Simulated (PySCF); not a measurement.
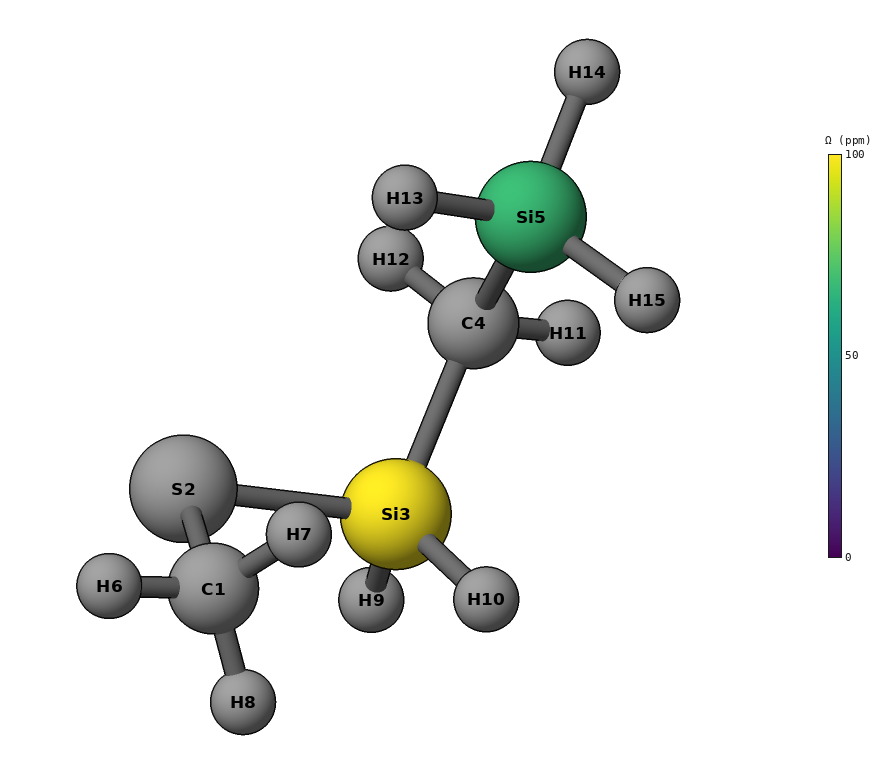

The Si atoms are coloured by the span of their shielding tensor. Geometry: an image of a reaction path computed with GFN2-xTB, not a minimum. Method: GIAO PBE0/pcSseg-1 NMR shielding, non-relativistic, gas phase (PySCF 2.14.0). Principal shieldings σ11 ≤ σ22 ≤ σ33, span Ω = σ33 − σ11, skew κ = 3(σiso − σ22)/Ω.

**Which Si atom has the most anisotropic shielding?**

Si3, with a span of 99 ppm.

Give the shielding tensors of the Si atoms.

```json
{"atom": "Si3", "σ11": "311.2", "σ22": "362.4", "σ33": "410.6", "σiso": "361.4", "Ω": "99.4", "κ": "−0.03"}
{"atom": "Si5", "σ11": "398.2", "σ22": "411.6", "σ33": "466.2", "σiso": "425.3", "Ω": "68.0", "κ": "0.61"}
```

Shieldings and span in ppm.

The PBE0/pcSseg-1 NMR shielding run behind this (15 atoms in its input) took 21 s of wall time on one thread of Intel Xeon Platinum 8259CL, with a peak memory of 0.76 GiB. The host was shared, so the time is rough.
